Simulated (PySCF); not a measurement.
## Run report: C12H14F2Mo, geometry relaxation (part 4 of 4)

C12H14F2Mo (Mo(C5H4Me)2F2); PBE0-D3(BJ)/def2-SVP geometry optimisation, gas phase (PySCF 2.14.0). It belongs to a series of runs on one base structure; here: ligand (both): Cl to F.

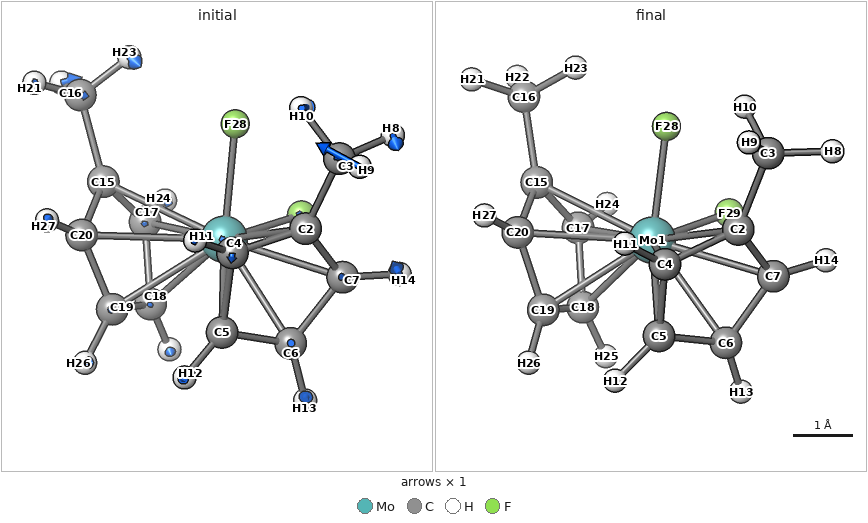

Figure 1. Before (left) and after (right) the relaxation, at one scale (ball-and-stick view, seen at a tilt). The blue arrows give the displacements, at true length. After 30 geometry steps the energy has fallen by 43.7 kcal/mol. The largest force component goes from 5.4 to 0.017 eV/Å. The largest move after the best rigid fit is that of H9, 0.89 Å. By element the largest moves are H 0.89 Å, C 0.20 Å, Mo 0.12 Å, F 0.11 Å. Among the contacts that change: Mo1–C20 2.439 → 2.304 Å, C4–C5 1.542 → 1.435 Å, C20–H27 1.005 → 1.088 Å, Mo1–C15 2.503 → 2.423 Å. Among the angles that change: Mo1–C5–H12 139.5° → 125.5°, Mo1–C4–H11 136.5° → 124.9°, Mo1–C7–H14 129.0° → 117.7°. (Atoms are counted from 1 in the order of the input.)

**Key numbers**

```csv
quantity,value
outcome,converged
total energy,−732.489306 hartree
dipole moment,4.25 D
point group,C1
hardware,"2 CPU threads, shared host"
wall time,17 min (CPU time 38 min)
peak memory,2.8 GiB
```

**Remarks**

The run takes a singlet; with an open-shell metal another spin state may lie lower.

Hardware: 2 threads of Intel Xeon 6975P-C. The machine was shared with other jobs.
